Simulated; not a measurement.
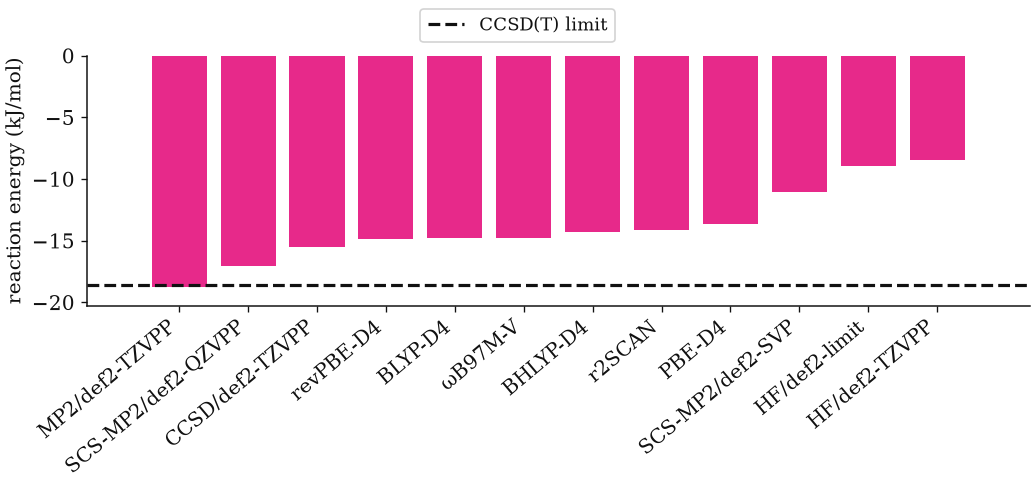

Electronic reaction energy of C₂H₅FO (CC(O)F) + CH₄O (CO) → C₃H₇FO (COC(C)F) + H₂O (O) (SMILES in brackets) at several levels (functionals in def2-TZVPP unless a basis is named), isolated molecules at PBE0-D4 triple-zeta geometries, minima by their frequencies, no zero-point or thermal terms. The line is frozen-core CCSD(T) at the basis limit (MP2 extrapolated from triple and quadruple zeta, plus CCSD(T) less MP2 in a smaller set). No dispersion term is added to r2SCAN. The distance of MP2/def2-TZVPP, SCS-MP2/def2-QZVPP, CCSD/def2-TZVPP and SCS-MP2/def2-SVP to the limit includes basis error.

What range do the values span, the line included?

Answer. From −18.8 kJ/mol (MP2/def2-TZVPP) to −8.5 kJ/mol (HF/def2-TZVPP).

Which level comes closest to the line (CCSD(T) limit), and which misses most?

Answer. Closest MP2/def2-TZVPP (−18.8 kJ/mol), against −18.6 kJ/mol; farthest HF/def2-TZVPP (−8.5 kJ/mol).

Known limits of this run: one conformer of each flexible molecule.
